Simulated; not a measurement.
**AlBH$_{5}$S (charge +1): molecular dynamics (part 1 of 5)**

AlBH$_{5}$S, charge +1, SMILES [BH2][AlH][SH2+], computed with RKS PBE0/def2-SVP.

It belongs to a series of runs on one base structure; here: dynamics from the last frame of an earlier run. Figures and captions count atoms from 1; the log counts them from 0 in places.

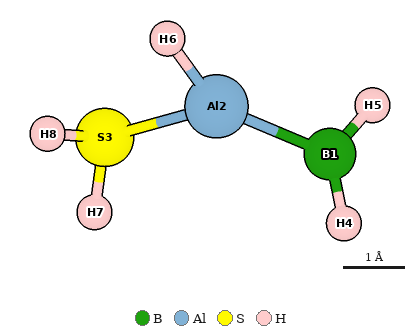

Figure 1. The structure as given in the input (ball-and-stick view, seen at a tilt; atoms are numbered from 1 in the order of the input). Sticks mark near contacts. Bond lengths as drawn: Al–B 2.14 Å, Al–H 1.54 Å, Al–S 2.42 Å, B–H 1.19 to 1.25 Å and H–S 1.35 to 1.38 Å.

**Input file**
```yaml
crystal:
  periodic: [false, false, false]
  atoms:
    - { symbol: B, position_ang: [-0.992781, 1.103659, -1.267626] }
    - { symbol: Al, position_ang: [-0.004199, 0.703765, 0.584253] }
    - { symbol: S, position_ang: [0.438298, -1.643566, 0.976033] }
    - { symbol: H, position_ang: [-0.344793, 1.117553, -2.261413] }
    - { symbol: H, position_ang: [-2.238215, 1.204632, -1.177021] }
    - { symbol: H, position_ang: [0.218024, 1.028297, 2.074237] }
    - { symbol: H, position_ang: [0.932988, -2.438044, 0.004142] }
    - { symbol: H, position_ang: [1.533638, -1.403992, 1.778612] }
total_charge: 1
basis:
  gaussian: { orbitals: def2-SVP }
hamiltonian:
  xc: pbe0
md:
  timestep: 0.5
  n_steps: 150
  ensemble: nvt_nose_hoover
  temperature: 1000.0
  initial_velocities: maxwell_boltzmann
  seed: 519545
```

Machine: 1 thread of Arm Neoverse V2, 24 GiB of memory available, shared host.

Run as:
```bash
dft run input.yaml --threads 1 --pin off --max-ram 2048MiB --backend cpu --events-out ev --progress --plain --runs-dir out
```

**Log**
```
Engine: dft, aarch64-unknown-linux-gnu
Functional definition: PBE0
  parameter a = 0.25
  parameter kappa = 0.804
  parameter beta = 0.06672455060314922
  exchange = (1 - a)*pbe_x(kappa = kappa, mu = beta*pi^2/3) + a*exact_x
  correlation = pbe_c(beta = beta)
785 factors; integrals over basis functions are off by at most 4.2e-4 eV
mean field evaluation 1: about -18165.3367 eV, gradient 2.4e1 eV
mean field evaluation 2: about -18166.1949 eV, gradient 1.9e1 eV
mean field evaluation 4: about -18167.3662 eV, gradient 5.0e-1 eV
mean field evaluation 8: about -18167.3781 eV, gradient 3.4e-3 eV
mean field -18167.37805811 eV, -667.6388293445 hartree, gradient 7.8e-5 eV, S^2 0.000000; 0 other end points of the search recorded, 0 dependent functions left out
the calculation of the forces begins
reference -18167.37808646 eV, -667.6388303864 hartree; 19, 19 occupied and 56, 56 virtual orbitals, 785 factors
md step     0: t =     0.00 fs  T =  1000.0 K  F+E_penalty+E_count = -18167.37805811 eV  E_kin = 0.775560 eV  conserved = -18166.60249812 eV  (23 SCF iters)
these checks for a lower state are left out or cut short: starts, cluster_reference, orbital_swaps, neighbouring_geometries, increment
785 factors; integrals over basis functions are off by at most 4.3e-4 eV
mean field evaluation 16: about -18167.3677 eV, gradient 4.7e-3 eV
mean field -18167.37860421 eV, -667.6388494132 hartree, gradient 5.8e-6 eV, S^2 0.000000; 0 other end points of the search recorded, 0 dependent functions left out
the calculation of the forces begins
reference -18167.37863261 eV, -667.6388504571 hartree; 19, 19 occupied and 56, 56 virtual orbitals, 785 factors
md step     1: t =     0.50 fs  T =  1000.7 K  F+E_penalty+E_count = -18167.37860421 eV  E_kin = 0.776070 eV  conserved = -18166.60253434 eV  (27 SCF iters)
[... from here on the SCF iterations and repeated set-up lines of each step are left out, up to the last step ...]
md step     2: t =     1.00 fs  T =   993.0 K  F+E_penalty+E_count = -18167.37272146 eV  E_kin = 0.770156 eV  conserved = -18166.60256522 eV  (26 SCF iters)
md step     3: t =     1.50 fs  T =   976.5 K  F+E_penalty+E_count = -18167.35994440 eV  E_kin = 0.757346 eV  conserved = -18166.60259917 eV  (26 SCF iters)
md step     4: t =     2.00 fs  T =   950.4 K  F+E_penalty+E_count = -18167.33974143 eV  E_kin = 0.737104 eV  conserved = -18166.60263854 eV  (26 SCF iters)
md step     5: t =     2.50 fs  T =   914.0 K  F+E_penalty+E_count = -18167.31149338 eV  E_kin = 0.708825 eV  conserved = -18166.60267301 eV  (27 SCF iters)
md step     6: t =     3.00 fs  T =   866.5 K  F+E_penalty+E_count = -18167.27466652 eV  E_kin = 0.671998 eV  conserved = -18166.60267892 eV  (27 SCF iters)
md step     7: t =     3.50 fs  T =   807.9 K  F+E_penalty+E_count = -18167.22918634 eV  E_kin = 0.626580 eV  conserved = -18166.60262687 eV  (27 SCF iters)
md step     8: t =     4.00 fs  T =   739.4 K  F+E_penalty+E_count = -18167.17589490 eV  E_kin = 0.573436 eV  conserved = -18166.60249441 eV  (27 SCF iters)
md step     9: t =     4.50 fs  T =   663.6 K  F+E_penalty+E_count = -18167.11689346 eV  E_kin = 0.514670 eV  conserved = -18166.60227886 eV  (28 SCF iters)
md step    10: t =     5.00 fs  T =   584.9 K  F+E_penalty+E_count = -18167.05557683 eV  E_kin = 0.453655 eV  conserved = -18166.60200392 eV  (28 SCF iters)
md step    11: t =     5.50 fs  T =   508.9 K  F+E_penalty+E_count = -18166.99626092 eV  E_kin = 0.394659 eV  conserved = -18166.60171609 eV  (28 SCF iters)
md step    12: t =     6.00 fs  T =   441.2 K  F+E_penalty+E_count = -18166.94346131 eV  E_kin = 0.342141 eV  conserved = -18166.60147093 eV  (28 SCF iters)
md step    13: t =     6.50 fs  T =   386.7 K  F+E_penalty+E_count = -18166.90103394 eV  E_kin = 0.299912 eV  conserved = -18166.60131405 eV  (28 SCF iters)
md step    14: t =     7.00 fs  T =   348.7 K  F+E_penalty+E_count = -18166.87146714 eV  E_kin = 0.270439 eV  conserved = -18166.60126544 eV  (28 SCF iters)
md step    15: t =     7.50 fs  T =   328.2 K  F+E_penalty+E_count = -18166.85556188 eV  E_kin = 0.254534 eV  conserved = -18166.60131515 eV  (23 SCF iters)
md step    16: t =     8.00 fs  T =   324.3 K  F+E_penalty+E_count = -18166.85256883 eV  E_kin = 0.251481 eV  conserved = -18166.60143173 eV  (23 SCF iters)
md step    17: t =     8.50 fs  T =   334.6 K  F+E_penalty+E_count = -18166.86066047 eV  E_kin = 0.259493 eV  conserved = -18166.60157747 eV  (26 SCF iters)
md step    18: t =     9.00 fs  T =   356.2 K  F+E_penalty+E_count = -18166.87751151 eV  E_kin = 0.276278 eV  conserved = -18166.60172212 eV  (28 SCF iters)
md step    19: t =     9.50 fs  T =   386.2 K  F+E_penalty+E_count = -18166.90078141 eV  E_kin = 0.299515 eV  conserved = -18166.60184848 eV  (27 SCF iters)
md step    20: t =    10.00 fs  T =   421.8 K  F+E_penalty+E_count = -18166.92840181 eV  E_kin = 0.327143 eV  conserved = -18166.60195155 eV  (28 SCF iters)
md step    21: t =    10.50 fs  T =   460.9 K  F+E_penalty+E_count = -18166.95867757 eV  E_kin = 0.357469 eV  conserved = -18166.60203338 eV  (28 SCF iters)
md step    22: t =    11.00 fs  T =   501.8 K  F+E_penalty+E_count = -18166.99027100 eV  E_kin = 0.389151 eV  conserved = -18166.60209836 eV  (28 SCF iters)
md step    23: t =    11.50 fs  T =   543.0 K  F+E_penalty+E_count = -18167.02213967 eV  E_kin = 0.421144 eV  conserved = -18166.60215109 eV  (27 SCF iters)
md step    24: t =    12.00 fs  T =   583.6 K  F+E_penalty+E_count = -18167.05346514 eV  E_kin = 0.452625 eV  conserved = -18166.60219606 eV  (28 SCF iters)
md step    25: t =    12.50 fs  T =   622.7 K  F+E_penalty+E_count = -18167.08357755 eV  E_kin = 0.482920 eV  conserved = -18166.60223834 eV  (28 SCF iters)
md step    26: t =    13.00 fs  T =   659.4 K  F+E_penalty+E_count = -18167.11186524 eV  E_kin = 0.511410 eV  conserved = -18166.60228484 eV  (28 SCF iters)
md step    27: t =    13.50 fs  T =   692.9 K  F+E_penalty+E_count = -18167.13766390 eV  E_kin = 0.537422 eV  conserved = -18166.60234245 eV  (28 SCF iters)
md step    28: t =    14.00 fs  T =   722.2 K  F+E_penalty+E_count = -18167.16014740 eV  E_kin = 0.560126 eV  conserved = -18166.60241478 eV  (28 SCF iters)
md step    29: t =    14.50 fs  T =   745.9 K  F+E_penalty+E_count = -18167.17826662 eV  E_kin = 0.578471 eV  conserved = -18166.60250079 eV  (28 SCF iters)
md step    30: t =    15.00 fs  T =   762.3 K  F+E_penalty+E_count = -18167.19077744 eV  E_kin = 0.591220 eV  conserved = -18166.60259015 eV  (28 SCF iters)
md step    31: t =    15.50 fs  T =   769.9 K  F+E_penalty+E_count = -18167.19639631 eV  E_kin = 0.597104 eV  conserved = -18166.60266507 eV  (28 SCF iters)
md step    32: t =    16.00 fs  T =   767.3 K  F+E_penalty+E_count = -18167.19407023 eV  E_kin = 0.595088 eV  conserved = -18166.60270352 eV  (27 SCF iters)
md step    33: t =    16.50 fs  T =   753.9 K  F+E_penalty+E_count = -18167.18330838 eV  E_kin = 0.584696 eV  conserved = -18166.60268606 eV  (28 SCF iters)
md step    34: t =    17.00 fs  T =   730.2 K  F+E_penalty+E_count = -18167.16447175 eV  E_kin = 0.566292 eV  conserved = -18166.60260428 eV  (27 SCF iters)
md step    35: t =    17.50 fs  T =   697.8 K  F+E_penalty+E_count = -18167.13889338 eV  E_kin = 0.541197 eV  conserved = -18166.60246558 eV  (28 SCF iters)
md step    36: t =    18.00 fs  T =   659.6 K  F+E_penalty+E_count = -18167.10873975 eV  E_kin = 0.511549 eV  conserved = -18166.60229651 eV  (24 SCF iters)
md step    37: t =    18.50 fs  T =   618.8 K  F+E_penalty+E_count = -18167.07659993 eV  E_kin = 0.479897 eV  conserved = -18166.60213435 eV  (28 SCF iters)
md step    38: t =    19.00 fs  T =   578.5 K  F+E_penalty+E_count = -18167.04492344 eV  E_kin = 0.448657 eV  conserved = -18166.60201228 eV  (28 SCF iters)
md step    39: t =    19.50 fs  T =   541.1 K  F+E_penalty+E_count = -18167.01551609 eV  E_kin = 0.419618 eV  conserved = -18166.60194737 eV  (28 SCF iters)
md step    40: t =    20.00 fs  T =   507.6 K  F+E_penalty+E_count = -18166.98929005 eV  E_kin = 0.393699 eV  conserved = -18166.60193327 eV  (27 SCF iters)
md step    41: t =    20.50 fs  T =   478.4 K  F+E_penalty+E_count = -18166.96636130 eV  E_kin = 0.371044 eV  conserved = -18166.60194599 eV  (27 SCF iters)
md step    42: t =    21.00 fs  T =   453.1 K  F+E_penalty+E_count = -18166.94642204 eV  E_kin = 0.351375 eV  conserved = -18166.60195533 eV  (28 SCF iters)
md step    43: t =    21.50 fs  T =   431.2 K  F+E_penalty+E_count = -18166.92921386 eV  E_kin = 0.334460 eV  conserved = -18166.60193662 eV  (28 SCF iters)
md step    44: t =    22.00 fs  T =   413.2 K  F+E_penalty+E_count = -18166.91492015 eV  E_kin = 0.320497 eV  conserved = -18166.60187797 eV  (28 SCF iters)
md step    45: t =    22.50 fs  T =   400.1 K  F+E_penalty+E_count = -18166.90436469 eV  E_kin = 0.310310 eV  conserved = -18166.60178133 eV  (27 SCF iters)
md step    46: t =    23.00 fs  T =   393.7 K  F+E_penalty+E_count = -18166.89899126 eV  E_kin = 0.305333 eV  conserved = -18166.60166042 eV  (27 SCF iters)
md step    47: t =    23.50 fs  T =   396.4 K  F+E_penalty+E_count = -18166.90065265 eV  E_kin = 0.307401 eV  conserved = -18166.60153667 eV  (27 SCF iters)
md step    48: t =    24.00 fs  T =   410.6 K  F+E_penalty+E_count = -18166.91126260 eV  E_kin = 0.318409 eV  conserved = -18166.60143757 eV  (28 SCF iters)
md step    49: t =    24.50 fs  T =   438.2 K  F+E_penalty+E_count = -18166.93236038 eV  E_kin = 0.339878 eV  conserved = -18166.60139088 eV  (27 SCF iters)
md step    50: t =    25.00 fs  T =   480.3 K  F+E_penalty+E_count = -18166.96466077 eV  E_kin = 0.372510 eV  conserved = -18166.60142096 eV  (27 SCF iters)
md step    51: t =    25.50 fs  T =   536.1 K  F+E_penalty+E_count = -18167.00766901 eV  E_kin = 0.415808 eV  conserved = -18166.60154215 eV  (28 SCF iters)
md step    52: t =    26.00 fs  T =   603.3 K  F+E_penalty+E_count = -18167.05946010 eV  E_kin = 0.467859 eV  conserved = -18166.60175298 eV  (27 SCF iters)
md step    53: t =    26.50 fs  T =   677.4 K  F+E_penalty+E_count = -18167.11670601 eV  E_kin = 0.525365 eV  conserved = -18166.60203378 eV  (27 SCF iters)
md step    54: t =    27.00 fs  T =   752.9 K  F+E_penalty+E_count = -18167.17498707 eV  E_kin = 0.583943 eV  conserved = -18166.60234929 eV  (24 SCF iters)
md step    55: t =    27.50 fs  T =   823.5 K  F+E_penalty+E_count = -18167.22935351 eV  E_kin = 0.638689 eV  conserved = -18166.60265373 eV  (28 SCF iters)
md step    56: t =    28.00 fs  T =   883.1 K  F+E_penalty+E_count = -18167.27504539 eV  E_kin = 0.684883 eV  conserved = -18166.60289964 eV  (28 SCF iters)
md step    57: t =    28.50 fs  T =   926.7 K  F+E_penalty+E_count = -18167.30823658 eV  E_kin = 0.718725 eV  conserved = -18166.60304648 eV  (27 SCF iters)
md step    58: t =    29.00 fs  T =   951.5 K  F+E_penalty+E_count = -18167.32666424 eV  E_kin = 0.737962 eV  conserved = -18166.60306922 eV  (27 SCF iters)
md step    59: t =    29.50 fs  T =   957.1 K  F+E_penalty+E_count = -18167.33001295 eV  E_kin = 0.742263 eV  conserved = -18166.60296462 eV  (28 SCF iters)
md step    60: t =    30.00 fs  T =   945.5 K  F+E_penalty+E_count = -18167.31994975 eV  E_kin = 0.733257 eV  conserved = -18166.60275610 eV  (28 SCF iters)
md step    61: t =    30.50 fs  T =   920.8 K  F+E_penalty+E_count = -18167.29974861 eV  E_kin = 0.714156 eV  conserved = -18166.60249176 eV  (28 SCF iters)
md step    62: t =    31.00 fs  T =   888.4 K  F+E_penalty+E_count = -18167.27353546 eV  E_kin = 0.689013 eV  conserved = -18166.60223488 eV  (28 SCF iters)
md step    63: t =    31.50 fs  T =   853.3 K  F+E_penalty+E_count = -18167.24530859 eV  E_kin = 0.661764 eV  conserved = -18166.60204631 eV  (28 SCF iters)
md step    64: t =    32.00 fs  T =   819.2 K  F+E_penalty+E_count = -18167.21800506 eV  E_kin = 0.635305 eV  conserved = -18166.60196448 eV  (28 SCF iters)
md step    65: t =    32.50 fs  T =   787.7 K  F+E_penalty+E_count = -18167.19291176 eV  E_kin = 0.610923 eV  conserved = -18166.60199258 eV  (27 SCF iters)
md step    66: t =    33.00 fs  T =   758.5 K  F+E_penalty+E_count = -18167.16961515 eV  E_kin = 0.588239 eV  conserved = -18166.60209934 eV  (28 SCF iters)
md step    67: t =    33.50 fs  T =   729.4 K  F+E_penalty+E_count = -18167.14648417 eV  E_kin = 0.565677 eV  conserved = -18166.60223123 eV  (28 SCF iters)
md step    68: t =    34.00 fs  T =   697.9 K  F+E_penalty+E_count = -18167.12149521 eV  E_kin = 0.541268 eV  conserved = -18166.60233150 eV  (28 SCF iters)
md step    69: t =    34.50 fs  T =   662.1 K  F+E_penalty+E_count = -18167.09311699 eV  E_kin = 0.513522 eV  conserved = -18166.60235621 eV  (28 SCF iters)
md step    70: t =    35.00 fs  T =   621.6 K  F+E_penalty+E_count = -18167.06100537 eV  E_kin = 0.482113 eV  conserved = -18166.60228303 eV  (28 SCF iters)
md step    71: t =    35.50 fs  T =   577.9 K  F+E_penalty+E_count = -18167.02635815 eV  E_kin = 0.448232 eV  conserved = -18166.60211508 eV  (28 SCF iters)
md step    72: t =    36.00 fs  T =   534.5 K  F+E_penalty+E_count = -18166.99187512 eV  E_kin = 0.414551 eV  conserved = -18166.60187810 eV  (25 SCF iters)
md step    73: t =    36.50 fs  T =   496.2 K  F+E_penalty+E_count = -18166.96135255 eV  E_kin = 0.384825 eV  conserved = -18166.60161522 eV  (29 SCF iters)
md step    74: t =    37.00 fs  T =   468.3 K  F+E_penalty+E_count = -18166.93899753 eV  E_kin = 0.363216 eV  conserved = -18166.60137857 eV  (29 SCF iters)
md step    75: t =    37.50 fs  T =   455.8 K  F+E_penalty+E_count = -18166.92860481 eV  E_kin = 0.353484 eV  conserved = -18166.60121680 eV  (29 SCF iters)
md step    76: t =    38.00 fs  T =   461.9 K  F+E_penalty+E_count = -18166.93278518 eV  E_kin = 0.358223 eV  conserved = -18166.60116362 eV  (23 SCF iters)
md step    77: t =    38.50 fs  T =   487.8 K  F+E_penalty+E_count = -18166.95243068 eV  E_kin = 0.378337 eV  conserved = -18166.60122870 eV  (28 SCF iters)
md step    78: t =    39.00 fs  T =   532.4 K  F+E_penalty+E_count = -18166.98654975 eV  E_kin = 0.412872 eV  conserved = -18166.60139779 eV  (28 SCF iters)
md step    79: t =    39.50 fs  T =   592.1 K  F+E_penalty+E_count = -18167.03248891 eV  E_kin = 0.459228 eV  conserved = -18166.60163659 eV  (28 SCF iters)
md step    80: t =    40.00 fs  T =   662.3 K  F+E_penalty+E_count = -18167.08646170 eV  E_kin = 0.513678 eV  conserved = -18166.60190235 eV  (28 SCF iters)
md step    81: t =    40.50 fs  T =   737.6 K  F+E_penalty+E_count = -18167.14422317 eV  E_kin = 0.572029 eV  conserved = -18166.60215343 eV  (27 SCF iters)
md step    82: t =    41.00 fs  T =   812.7 K  F+E_penalty+E_count = -18167.20172849 eV  E_kin = 0.630269 eV  conserved = -18166.60235806 eV  (28 SCF iters)
md step    83: t =    41.50 fs  T =   883.3 K  F+E_penalty+E_count = -18167.25564015 eV  E_kin = 0.685075 eV  conserved = -18166.60249962 eV  (28 SCF iters)
md step    84: t =    42.00 fs  T =   946.5 K  F+E_penalty+E_count = -18167.30359896 eV  E_kin = 0.734078 eV  conserved = -18166.60257866 eV  (27 SCF iters)
md step    85: t =    42.50 fs  T =  1000.4 K  F+E_penalty+E_count = -18167.34422529 eV  E_kin = 0.775872 eV  conserved = -18166.60261164 eV  (28 SCF iters)
md step    86: t =    43.00 fs  T =  1044.1 K  F+E_penalty+E_count = -18167.37687269 eV  E_kin = 0.809768 eV  conserved = -18166.60262562 eV  (28 SCF iters)
md step    87: t =    43.50 fs  T =  1077.2 K  F+E_penalty+E_count = -18167.40122057 eV  E_kin = 0.835404 eV  conserved = -18166.60264830 eV  (28 SCF iters)
md step    88: t =    44.00 fs  T =  1099.0 K  F+E_penalty+E_count = -18167.41685499 eV  E_kin = 0.852334 eV  conserved = -18166.60269692 eV  (28 SCF iters)
md step    89: t =    44.50 fs  T =  1108.6 K  F+E_penalty+E_count = -18167.42300519 eV  E_kin = 0.859773 eV  conserved = -18166.60277037 eV  (28 SCF iters)
md step    90: t =    45.00 fs  T =  1104.5 K  F+E_penalty+E_count = -18167.41855570 eV  E_kin = 0.856610 eV  conserved = -18166.60284815 eV  (24 SCF iters)
md step    91: t =    45.50 fs  T =  1085.3 K  F+E_penalty+E_count = -18167.40234692 eV  E_kin = 0.841698 eV  conserved = -18166.60289810 eV  (28 SCF iters)
md step    92: t =    46.00 fs  T =  1050.0 K  F+E_penalty+E_count = -18167.37365515 eV  E_kin = 0.814330 eV  conserved = -18166.60288835 eV  (28 SCF iters)
md step    93: t =    46.50 fs  T =   998.9 K  F+E_penalty+E_count = -18167.33267439 eV  E_kin = 0.774701 eV  conserved = -18166.60279750 eV  (28 SCF iters)
md step    94: t =    47.00 fs  T =   933.8 K  F+E_penalty+E_count = -18167.28083590 eV  E_kin = 0.724229 eV  conserved = -18166.60262298 eV  (28 SCF iters)
md step    95: t =    47.50 fs  T =   858.2 K  F+E_penalty+E_count = -18167.22085716 eV  E_kin = 0.665603 eV  conserved = -18166.60237984 eV  (28 SCF iters)
md step    96: t =    48.00 fs  T =   776.9 K  F+E_penalty+E_count = -18167.15650816 eV  E_kin = 0.602553 eV  conserved = -18166.60210006 eV  (27 SCF iters)
md step    97: t =    48.50 fs  T =   695.5 K  F+E_penalty+E_count = -18167.09213346 eV  E_kin = 0.539381 eV  conserved = -18166.60182277 eV  (27 SCF iters)
md step    98: t =    49.00 fs  T =   619.4 K  F+E_penalty+E_count = -18167.03204277 eV  E_kin = 0.480362 eV  conserved = -18166.60158806 eV  (28 SCF iters)
md step    99: t =    49.50 fs  T =   553.3 K  F+E_penalty+E_count = -18166.97989082 eV  E_kin = 0.429126 eV  conserved = -18166.60142767 eV  (28 SCF iters)
md step   100: t =    50.00 fs  T =   500.5 K  F+E_penalty+E_count = -18166.93818265 eV  E_kin = 0.388177 eV  conserved = -18166.60135835 eV  (28 SCF iters)
md step   101: t =    50.50 fs  T =   462.4 K  F+E_penalty+E_count = -18166.90800942 eV  E_kin = 0.358625 eV  conserved = -18166.60137897 eV  (28 SCF iters)
md step   102: t =    51.00 fs  T =   438.6 K  F+E_penalty+E_count = -18166.88906451 eV  E_kin = 0.340199 eV  conserved = -18166.60147042 eV  (28 SCF iters)
```

Cost: the PBE0/def2-SVP dynamics run behind this (8 atoms in its input) took 5 min of wall time on one thread of Arm Neoverse V2. The machine was shared, so the time is rough. The program was a development build.
